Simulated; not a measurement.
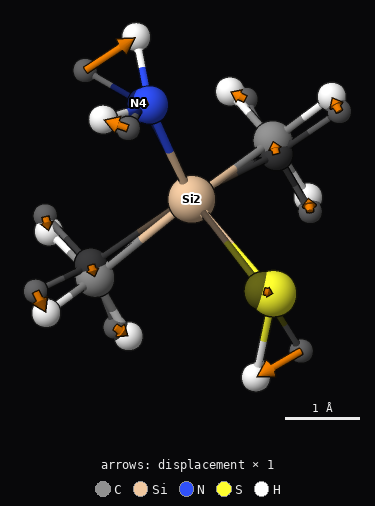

This is a relaxation of C₂H₉NSSi (coarse preliminary run). The starting structure is drawn faded, the final one solid; orange arrows show the displacements, at their true length. The two geometries are superimposed by the best rigid fit.

A ball-and-stick model, seen at a tilt.

The start comes from a force field.

Method: RKS PBE-D4/def2-SVP. (force threshold 0.03 eV/Å; at most 200 steps)

### Which element moves most?

Hydrogen: up to 0.84 Å, against 0.19 Å for carbon.

### What happened in the run?

The energy falls by 16.4 kcal/mol in 9 geometry steps. The largest force component goes from 5.5 to 0.022 eV/Å. The atom that moves furthest after the best rigid fit is an H atom (0.84 Å). Largest moves by element: H 0.84 Å, C 0.19 Å, S 0.14 Å, N 0.09 Å, Si 0.05 Å. Among the contacts that change: H–N 0.921 → 1.022 Å, C–Si 1.792 → 1.883 Å, C–Si 1.826 → 1.893 Å, C–H 1.156 → 1.108 Å. Among the angles between lasting bonds that change: Si–N–H 109.6° → 119.7°, Si–N–H 110.5° → 120.5°, C–Si–N 114.4° → 106.7°. Among other motions, groups turn about N–Si by about 40°, S–Si by about 40°. Cost: 17 s on 4 threads of Arm Neoverse V1 (shared host).
